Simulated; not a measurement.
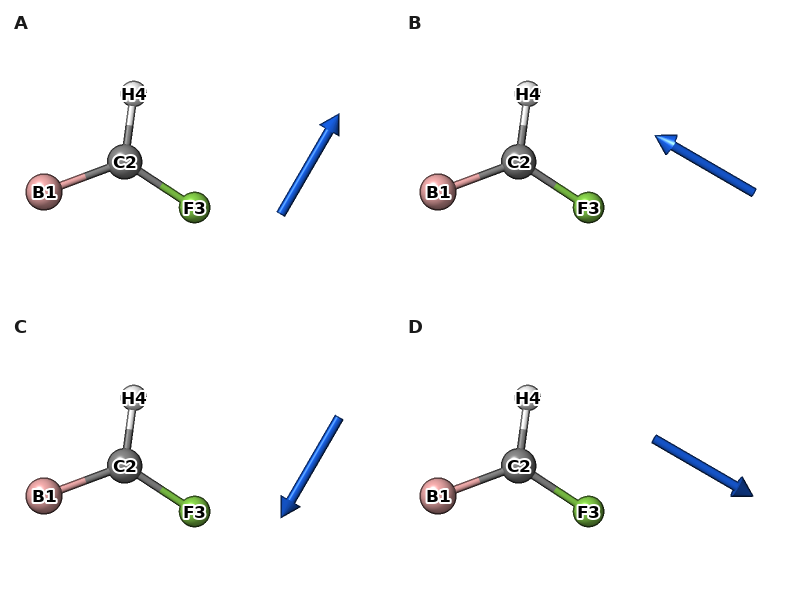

The same molecule four times, each with an arrow. Charge 0, doublet. The geometry was computed by an optimisation with PBE0-D4/def2-TZVP. No frequency run is at hand to confirm it as a minimum. Method: UKS PBE0-D4/def2-TZVP.

Question: Which arrow points along the dipole moment, from the negative to the positive end?

Answer: B. The dipole moment is 1.38 D; it points from the side of F3 to the side of B1 (the outermost atoms at the two ends).

Timing: the PBE0-D4/def2-TZVP run behind this (4 atoms in its input) took 16 s (wall time) on 2 threads of Arm Neoverse V1. The host was shared, so the time is rough. The program was a development build.
